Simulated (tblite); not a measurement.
## C₂H₄AlCl₂N: frequency calculation

C₂H₄AlCl₂N, computed with GFN2-xTB harmonic vibrations, gas phase (tblite 0.8.0).

It belongs to a series of runs on one base structure; here: H on C replaced by Cl.

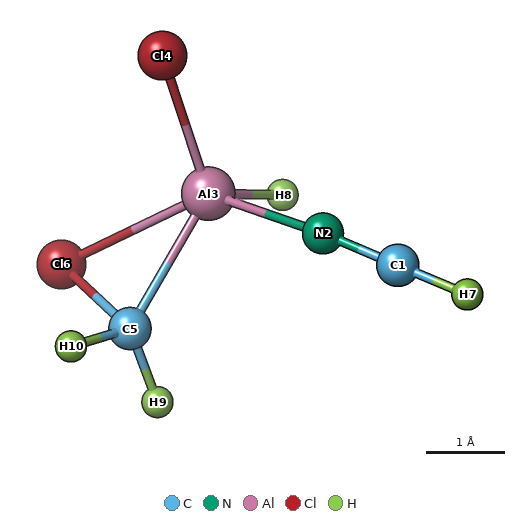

*The structure as given in the input (ball-and-stick view, seen at a tilt; atoms are numbered from 1 in the order of the input). Sticks mark near contacts.*

Bond lengths as drawn: Al–C 2.03 Å, Al–Cl 2.04 to 2.35 Å, Al–H 1.54 Å, Al–N 2.03 Å, C–Cl 1.82 Å, C–H 1.06 to 1.09 Å and C–N 1.14 Å.

**The input**
```
{"job": {"kind": "ir", "xc": "GFN2-xTB", "basis": "xTB"}, "charge": 0, "multiplicity": 1}
C      2.526806     0.011160     0.245654
N      1.463573     0.373113     0.045643
Al    -0.413000     0.577912    -0.699740
Cl    -0.616503     2.605610    -0.618455
C     -1.209155    -0.661738     0.700773
Cl    -2.570755    -0.315759    -0.458084
H      3.515804    -0.317275     0.432441
H     -0.034587    -0.104627    -2.023156
H     -1.057632    -1.741589     0.659944
H     -1.595667    -0.422154     1.692452
```

The first line tells a small driver script what to run in tblite; the rest is the geometry in Å.

Run as:
```bash
OMP_NUM_THREADS=1 python <driver script> task.json out
```

**What the program printed**
```
mode    cm-1     km/mol
  1      20.7     11.87
  2      45.2      9.93
  3      92.5      1.68
  4     114.6      3.23
  5     167.8     10.96
  6     191.6     12.67
  7     202.5     20.62
  8     315.5     24.82
  9     414.1     12.15
 10     492.2     29.16
 11     551.9     75.71
 12     586.5    184.60
 13     618.5    238.69
 14     679.5    170.47
 15     714.8     75.70
 16     735.7     33.22
 17    1036.8      3.26
 18    1100.1      6.77
 19    1429.8      0.85
 20    1829.3    169.09
 21    2231.0     51.36
 22    2953.1     26.69
 23    2958.6      7.94
 24    3282.4    110.69
```

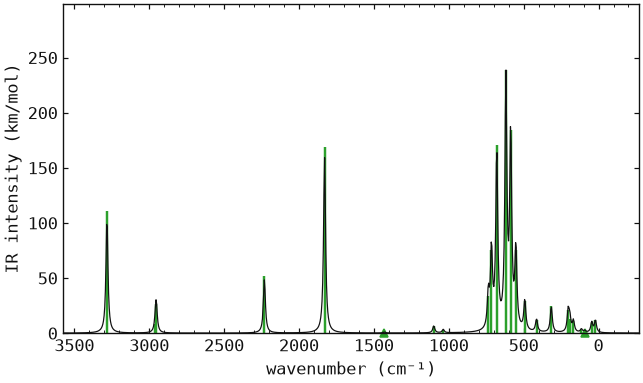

*Harmonic infrared spectrum, unscaled: sticks (degenerate modes added up, dark ones marked on the axis) with a Lorentzian envelope of 16 cm⁻¹ full width, scaled to the tallest stick.*

24 modes from 21 to 3282 cm⁻¹, none imaginary. The strongest line is at 618 cm⁻¹ (239 km/mol).

**Key numbers**

- outcome: converged
- total energy: −529.0280 eV
- zero-point energy: 32.5430 kcal/mol
- hardware: 1 CPU thread, shared host
- wall time: 0.72 s
- peak memory: 0.18 GiB

Hardware: one thread of Intel Xeon at 2.7 GHz. The machine was shared with other jobs.
